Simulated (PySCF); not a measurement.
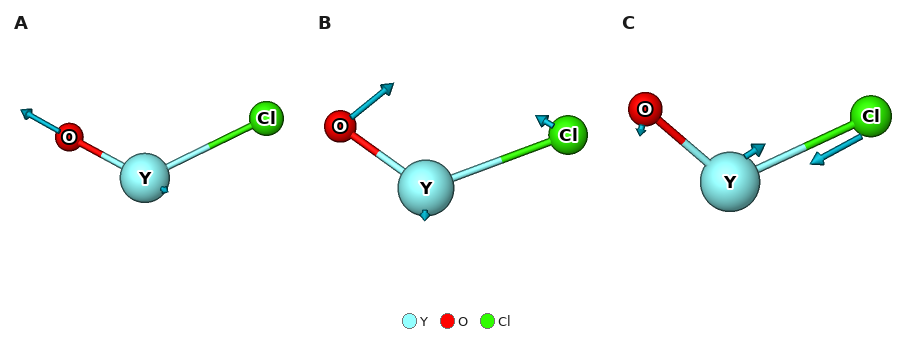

3 normal modes of one molecule or complex, as arrows. Charge 0, singlet. Harmonic vibrations computed with RKS-based PBE0, Y def2-TZVP with ECP28, O def2-TZVP, Cl def2-TZVP; scalar-relativistic core potentials; density fitting (PySCF 2.14.0) at a stationary point of the same level.

### Match the panels to the wavenumbers 128 cm⁻¹, 334 cm⁻¹, 876 cm⁻¹.

A: 876 cm⁻¹, Y–O stretching
B: 128 cm⁻¹, Cl–Y–O bending
C: 334 cm⁻¹, Y–Cl stretching

The search tried a few shapes and spins; others may lie lower.

The PySCF run behind this (3 atoms in its input) needed 23 s of wall time on 4 threads (processor not recorded).
